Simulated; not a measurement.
# Simulated STM of Ta(110)-(2x2)-La surface alloy, part 2 of 3

Wanted: filled- and empty-state images of Ta(110)-(2x2)-La surface alloy.

Plane-wave DFT, PBE, built-in PAW (the session's first sound run).

So far, work function, upper face (eV): step 2 (relaxing the slab) 3.08.

### Step 3. Band densities for the images

This step: plane-wave DFT, PBE, built-in PAW; Tersoff-Hamann images.

In the Tersoff-Hamann model the current follows the density of the states between the Fermi level and the bias, at the tip's place. That density is a faint tail, so the mesh is dense, empty bands are added and converged tightly, and narrow windows give the spectrum.

Input file input.yaml:

```yaml
crystal:
  lattice:
    - [5.7330881731, 0.0, 0.0]
    - [1.911029391, 5.4052073657, 0.0]
    - [0.0, 0.0, 24.9135703372]
  atoms:
    - { symbol: Ta, position: [0.0, 0.0, 0.3411795212] }
    - { symbol: Ta, position: [0.0, 0.5, 0.3411795212] }
    - { symbol: Ta, position: [0.5, 0.0, 0.3411795212] }
    - { symbol: Ta, position: [0.5, 0.5, 0.3411795212] }
    - { symbol: Ta, position: [0.25, 0.25, 0.435125247] }
    - { symbol: Ta, position: [0.25, 0.75, 0.435125247] }
    - { symbol: Ta, position: [0.75, 0.25, 0.435125247] }
    - { symbol: Ta, position: [0.75, 0.75, 0.435125247] }
    - { symbol: Ta, position: [-0.0007770097, -0.0007770097, 0.5276790723] }
    - { symbol: Ta, position: [0.0027867234, 0.4972132766, 0.5315970958] }
    - { symbol: Ta, position: [0.4972132766, 0.0027867234, 0.5315970958] }
    - { symbol: Ta, position: [0.5007770097, 0.5007770097, 0.5276790723] }
    - { symbol: Ta, position: [0.25, 0.25, 0.621477988] }
    - { symbol: Ta, position: [0.25, 0.75, 0.6150908396] }
    - { symbol: Ta, position: [0.75, 0.25, 0.6150908396] }
    - { symbol: La, position: [0.75, 0.75, 0.659393967] }
kpoints:
  mp_grid: { grid: [12, 12, 1] }
hamiltonian:
  xc: pbe
scf:
  occupations: { method: fermi_dirac, width: 0.05 }
  convergence: { dr2_threshold: 1.0e-09 }
  n_extra_bands: 31
efield:
  axis: 3
  dipole_correction: true
  ramp_position: 0.97
  ramp_width: 0.06
output:
  band_densities:
    - { e_range: [-0.2, 0] }
    - { e_range: [-0.7, 0] }
    - { e_range: [-1.5, 0] }
    - { e_range: [0, 0.2] }
    - { e_range: [0, 0.7] }
    - { e_range: [0, 1.5] }
    - { e_range: [-2.0, -1.8] }
    - { e_range: [-1.8, -1.6] }
    - { e_range: [-1.6, -1.4] }
    - { e_range: [-1.4, -1.2] }
    - { e_range: [-1.2, -1.0] }
    - { e_range: [-1.0, -0.8] }
    - { e_range: [-0.8, -0.6] }
    - { e_range: [-0.6, -0.4] }
    - { e_range: [-0.4, -0.2] }
    - { e_range: [0.2, 0.4] }
    - { e_range: [0.4, 0.6] }
    - { e_range: [0.6, 0.8] }
    - { e_range: [0.8, 1.0] }
    - { e_range: [1.0, 1.2] }
    - { e_range: [1.2, 1.4] }
    - { e_range: [1.4, 1.6] }
    - { e_range: [1.6, 1.8] }
    - { e_range: [1.8, 2.0] }
  band_residual_tolerance: 0.0001
  dos: { projected: true, e_range: [-5, 4] }
  write_potential: true
  write_density: true
  volumetric_format: npy
```

Run with:

```
$ dft run input.yaml --threads 4 --pin off --max-ram 12288MiB --backend cpu --events-out ev --progress --plain --runs-dir out
```

Numbers of over 12 decimals in the logs are rounded to 6 here.

The log of the run:

```text
La: projections on atomic orbitals take those of the free atom [Kr 4d10] 4f0 5s2 5p6 5d1 6s2, of charge +0.00 (hamiltonian.pseudopotentials.projection_atoms); the dataset's partial waves leave at most 1.9e-5 of an orbital's norm unspanned inside its sphere
[...]
Crystal: 16 atoms, lattice volume = 772.035 Å³
Basis set: ecut = 420 eV, 15131 PW (Γ)
Bands: 134, of which v1, the nominal top of the filled ones, is band 103 counted from 1 (102 counted from 0)
Symmetry: 4 space group operations
[...]
k-points: 43 of 144
[...]
SCF iter   1: F=—  HF=-155225.446172 eV  |F-HF|=—  |Δ(HF+E_count)|=         —  Δρ=4.76e-3  dr2=1.70e0  ethr=1.77e-3  p=0.261 e·Å  D=6.11e-2 V/Å  ΔV_dip=-1.52 eV  dr2_dipole=1.20e-3  V_vac-E_F(+/−)=3.42/4.94 eV  ⟨swp⟩=9.1  Hψ=27174  notcnv=0  defer=385
[...]
SCF iter  10: F=-155225.371790 eV  HF=-155225.371790 eV  |F-HF|=2.91e-11  |Δ(HF+E_count)|=   1.86e-9  Δρ=1.47e-7  dr2=2.96e-10  ethr=1.00e-12  p=0.296 e·Å  D=6.94e-2 V/Å  ΔV_dip=-1.73 eV  dr2_dipole=1.75e-12  V_vac-E_F(+/−)=3.08/4.81 eV  ⟨swp⟩=23.7  Hψ=28865  notcnv=0
SCF 1 converged in 10 iterations: F = -155225.371790 eV  dr2 = 2.96e-10
[...]
NSCF: frozen V_eff on 6 k-points
efield: sawtooth ramp at fractional position 0.9700 (kept from the solve that this one continues, or follows in the run), width 0.0600; the density the first Hamiltonian is built on has a dipole p = 0.296 e·Å; the dipole correction subtracts the counter field D = 6.94e-2 V/Å, which shifts the + side's vacuum level by -1.73 eV against the − side's; the planar-averaged density in the ramp window peaks in size at 7.6e-6 e/Å³
[...]
SCF converged after 10 iterations
Free energy (F): -155225.371790 eV
[...]
Internal energy: -155225.209612 eV  (E = F + TS)
E sigma→0 (E₀):  -155225.290701 eV
Entropy (-TS):   -0.162178 eV (-10.136 meV/atom)
Fermi energy:    4.817400 eV
Dipole field:    D = 0.069439 V/Å  (p = 0.296262 e·Å, saw-weighted, corrected)
Work function:   Φ+ = 3.0750 eV   Φ− = 4.8050 eV
[...]
--- Band table (eV; the first three rows and the last of 43) ---
  k-point 0: bands = [... 99 lower, 4.9299, 5.0770, 5.0886, 5.1778, 5.3630, 5.6060, 5.8054, 5.8819, ... 27 higher]
  k-point 1: bands = [... 99 lower, 4.9194, 4.9639, 5.0639, 5.1666, 5.3701, 5.5396, 5.6851, 5.8103, ... 27 higher]
  k-point 2: bands = [... 99 lower, 4.7603, 4.8498, 4.9743, 5.0824, 5.2778, 5.3709, 5.4818, 5.5725, ... 27 higher]
  k-point 42: bands = [... 99 lower, 4.5777, 4.7755, 4.8861, 4.9492, 4.9806, 5.1253, 5.1412, 5.1492, ... 27 higher]
--- Band densities, each state counted as filled ---
  window                                       electrons  max residual (eV)  cut levels
  e_range: [-0.2, 0]                            4.250000             4.5e-6           0
  e_range: [-0.7, 0]                           16.861111             4.5e-6           0
  e_range: [-1.5, 0]                           38.277778             4.5e-6           0
  e_range: [0, 0.2]                             3.625000             2.6e-5           0
  e_range: [0, 0.7]                            12.013889             4.8e-5           0
  e_range: [0, 1.5]                            21.513889             4.8e-5           0
  e_range: [-2, -1.8]                           1.555556             2.0e-6           0
  e_range: [-1.8, -1.6]                         2.208333             2.2e-6           0
  e_range: [-1.6, -1.4]                         5.166667             2.3e-6           0
  e_range: [-1.4, -1.2]                         5.847222             2.3e-6           0
  e_range: [-1.2, -1]                           5.486111             2.3e-6           0
  e_range: [-1, -0.8]                           5.250000             2.4e-6           0
  e_range: [-0.8, -0.6]                         4.694444             2.3e-6           0
  e_range: [-0.6, -0.4]                         4.972222             2.3e-6           0
  e_range: [-0.4, -0.2]                         5.194444             2.5e-6           0
  e_range: [0.2, 0.4]                           3.555556             4.8e-5           0
  e_range: [0.4, 0.6]                           3.222222             4.4e-5           0
  e_range: [0.6, 0.8]                           2.930556             3.5e-5           0
  e_range: [0.8, 1]                             2.541667             3.5e-5           0
  e_range: [1, 1.2]                             2.083333             3.2e-5           0
  e_range: [1.2, 1.4]                           2.430556             3.1e-5           0
  e_range: [1.4, 1.6]                           2.861111             3.1e-5           0
  e_range: [1.6, 1.8]                           2.861111             3.3e-5           0
  e_range: [1.8, 2]                             4.013889             3.4e-5           0
```

The job ended after 2.5 min (4 threads of Intel Xeon Platinum 8488C (Sapphire Rapids), shared host; peak memory 5.6 GiB; 10 min of CPU time).

The column dr2 measures how far the density is from self-consistency, as an energy; F and HF (Harris–Foulkes) agree once it is small.

This step gave:

```
energy at zero smearing        : -155225.2907 eV
work function, upper face      : 3.075 eV
work function, lower face      : 4.805 eV
dipole along the normal        : 0.2963 e·Å
decay constant at -0.2 V       : 0.9410 Å⁻¹
decay constant at -0.7 V       : 0.9668 Å⁻¹
decay constant at -1.5 V       : 0.9983 Å⁻¹
decay constant at +0.2 V       : 0.8948 Å⁻¹
decay constant at +0.7 V       : 0.8656 Å⁻¹
decay constant at +1.5 V       : 0.7583 Å⁻¹
step between the vacuum levels : -1.730 eV
```

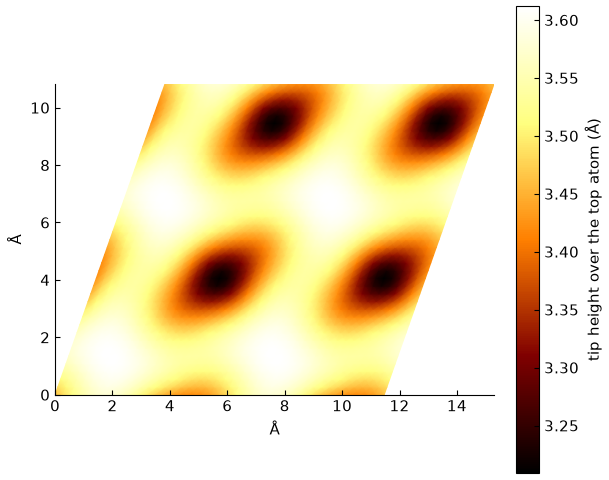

Tip height over the top atom over a1 and a2. Constant current at the density 1.799e-04 e/Å^3, sample bias +0.7 V. The cell is repeated, with its origin at the lower left corner.

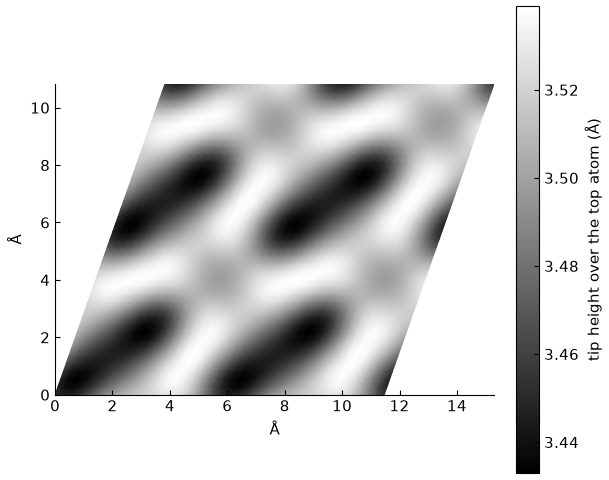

Tip height over the top atom over a1 and a2. Constant current at the density 5.487e-04 e/Å^3, sample bias +1.5 V. The cell is repeated, with its origin at the lower left corner.

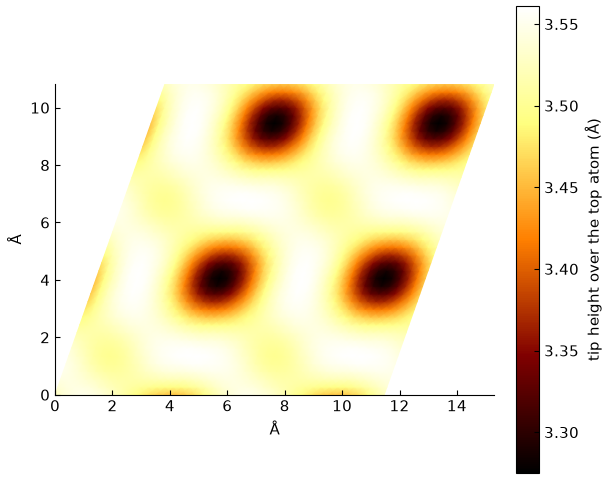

Tip height over the top atom over a1 and a2. Constant current at the density 3.436e-05 e/Å^3, sample bias -0.2 V. The cell is repeated, with its origin at the lower left corner.

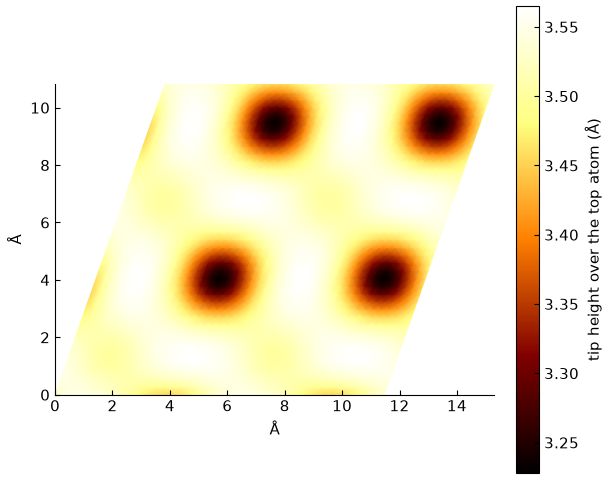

Tip height over the top atom over a1 and a2. Constant current at the density 9.186e-05 e/Å^3, sample bias -0.7 V. The cell is repeated, with its origin at the lower left corner.

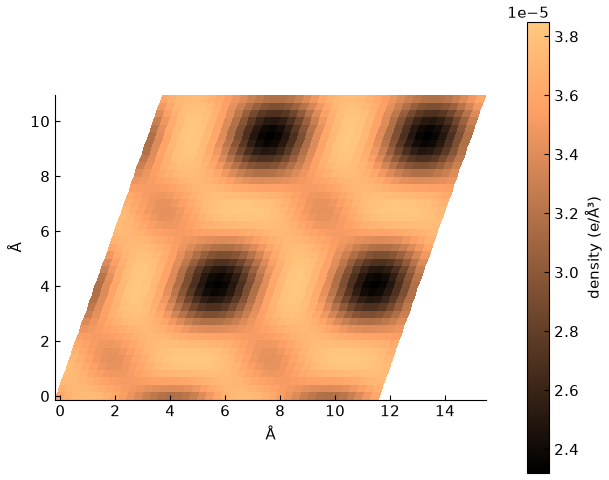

Density over a1 and a2. Constant height 3.5 Å over the top atom, sample bias -0.2 V. The cell is repeated, with its origin at the lower left corner.

The local density of states 4 A over the top atom by energy, zero at the Fermi level; values in e/(Å³ eV):

```tsv
energy (eV)	mean over the cell	over La (atom 16)	over Ta (atom 13)
-1.90	2.4e-6	3.9e-6	2.0e-6
-1.70	6.7e-6	3.6e-6	9.0e-6
-1.50	1.6e-5	1.1e-5	1.8e-5
-1.30	2.1e-5	1.2e-5	2.0e-5
-1.10	6.9e-5	4.8e-5	5.8e-5
-0.90	6.2e-5	4.0e-5	6.2e-5
-0.70	4.9e-5	2.9e-5	5.5e-5
-0.50	3.5e-5	2.2e-5	3.3e-5
-0.30	5.6e-5	3.8e-5	6.1e-5
-0.10	6.8e-5	4.7e-5	6.9e-5
0.10	6.2e-5	5.0e-5	7.2e-5
0.30	1.1e-4	8.5e-5	1.3e-4
0.50	1.1e-4	6.2e-5	1.4e-4
0.70	2.0e-4	1.1e-4	2.4e-4
0.90	1.2e-4	7.2e-5	1.3e-4
1.10	1.6e-4	1.9e-4	1.3e-4
1.30	4.1e-4	5.7e-4	2.9e-4
1.50	8.1e-4	0.00117	6.0e-4
1.70	0.00182	0.00290	0.00145
1.90	0.00326	0.00533	0.00247
```

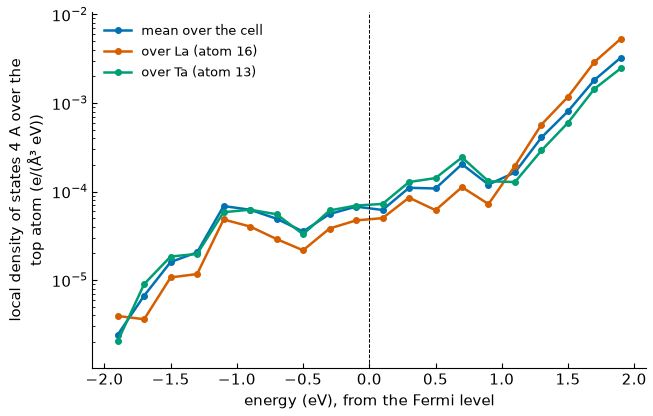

Local density of states 4 A over the top atom, plotted against energy.

States from 0 to 0.2 eV. Planar mean of the window's density against height over the top atom:

```tsv
height over the top atom (Å)	planar mean of the window's density (e/Å³)
1.50	0.00103
1.75	6.6e-4
2.00	4.2e-4
2.25	2.7e-4
2.50	1.7e-4
2.75	1.1e-4
3.00	7.3e-5
3.25	4.7e-5
3.50	3.0e-5
3.75	1.9e-5
4.00	1.2e-5
4.25	7.9e-6
4.50	5.0e-6
4.75	3.2e-6
5.00	2.0e-6
5.25	1.3e-6
5.50	8.0e-7
5.75	5.1e-7
6.00	3.2e-7
6.25	2.0e-7
6.50	1.2e-7
6.75	7.8e-8
```

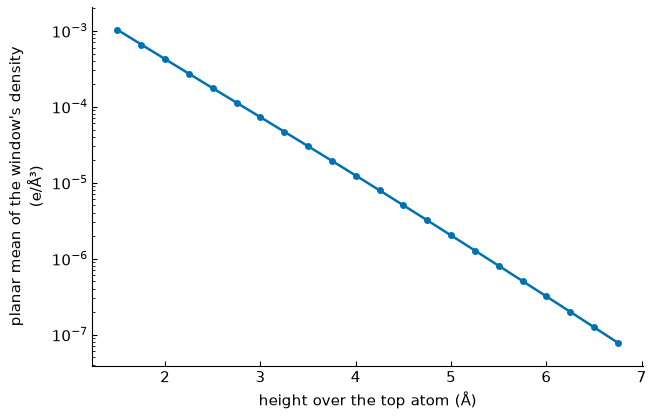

Planar mean of the window's density against height over the top atom.

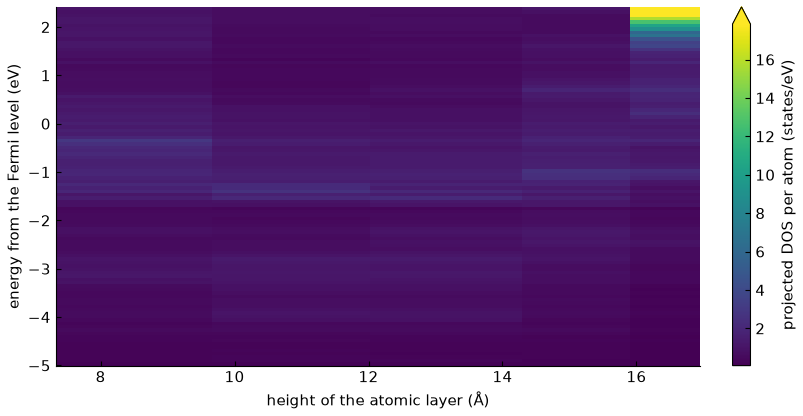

Projected DOS per atom over height of the atomic layer and energy from the Fermi level. Layers: Ta4 Ta4 Ta4 Ta3 La from below.

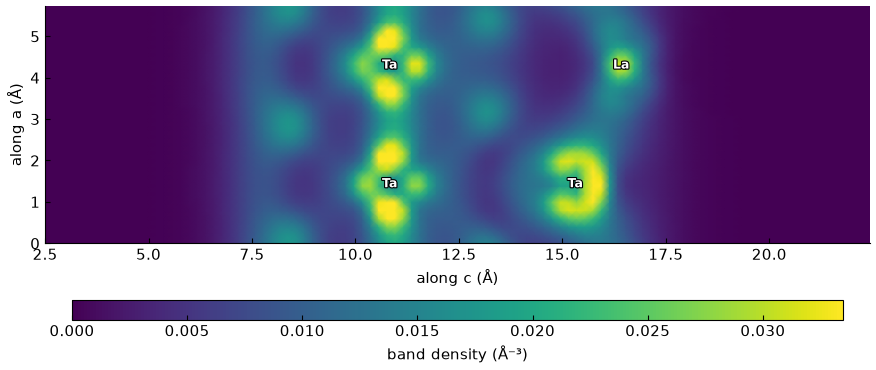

Band density in the ca plane at fractional y = 0.750, with atoms of Ta and La within 0.2 Å of it. The far vacuum is left out of the map.

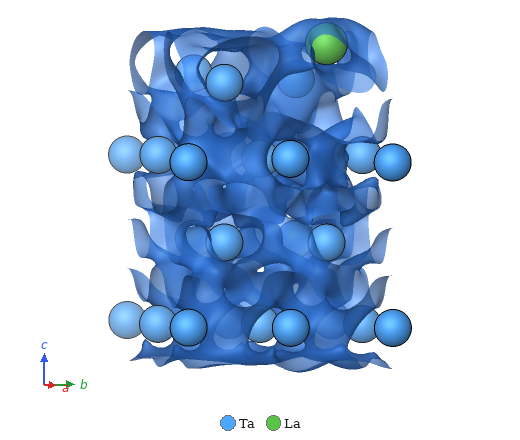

Surface of band density = 0.01 Å⁻³, which holds about 70 % of the integral of its size.

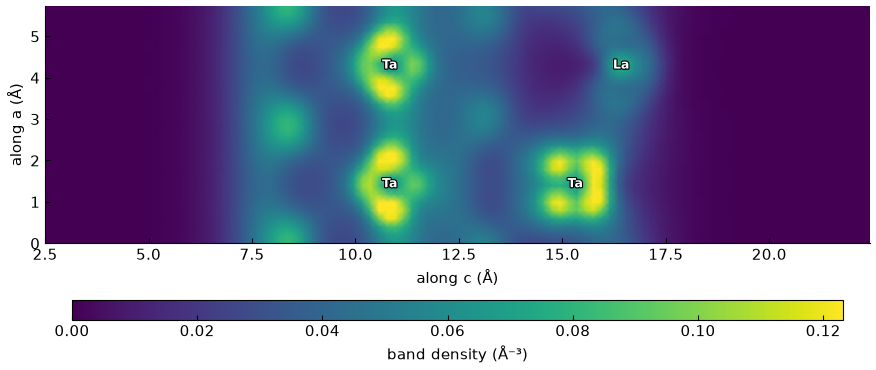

Band density in the ca plane at fractional y = 0.750, with atoms of Ta and La within 0.2 Å of it. The far vacuum is left out of the map.

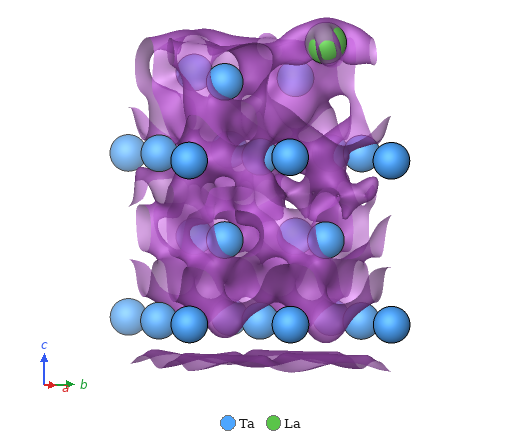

Surface of band density = 0.041 Å⁻³, which holds about 70 % of the integral of its size.

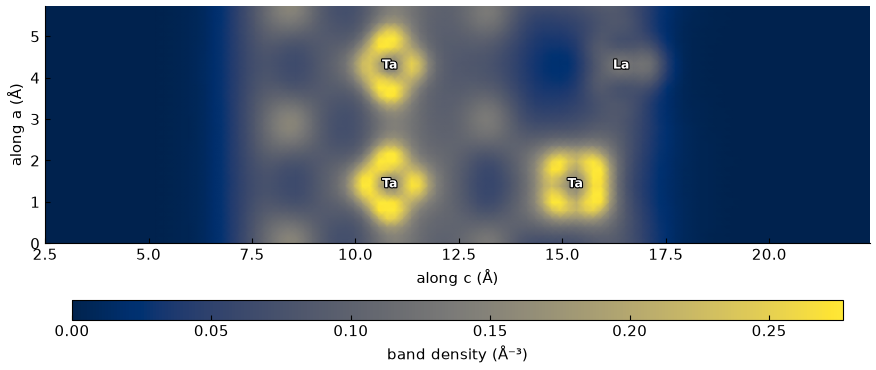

Band density in the ca plane at fractional y = 0.750, with atoms of Ta and La within 0.2 Å of it. The far vacuum is left out of the map.

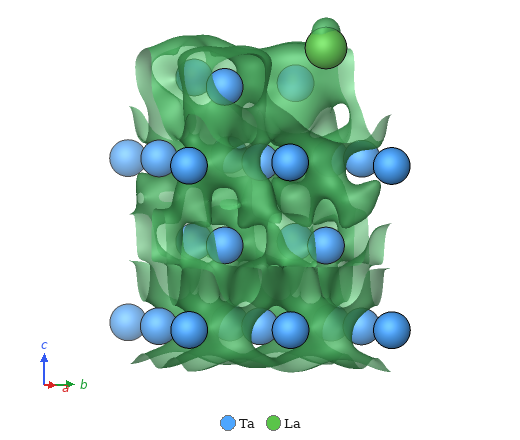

Surface of band density = 0.095 Å⁻³, which holds about 70 % of the integral of its size.

By hand: a state at energy E under a flat barrier decays with κ = 0.512 √(barrier in eV) Å⁻¹. For the window at +0.2 V the mean barrier is 3.08 − (+0.10) = 2.98 eV, so κ = 0.88 Å⁻¹ for states at the zone centre; the fit gives 0.89 Å⁻¹. The two agree.

Over the biases and setpoints the corrugation runs from 0.11 to 0.40 Å.

[end of part 2 of 3]

[Logs are printed without paths, hosts, clocks, repeated set-up lines and the standing remarks that a program may print on its own settings, such as how far it seeks lower states.]

[Hosts, paths, dates, database ids (printed as entryN), source tags and the programs' standing remarks are cut or masked in the printed files.]
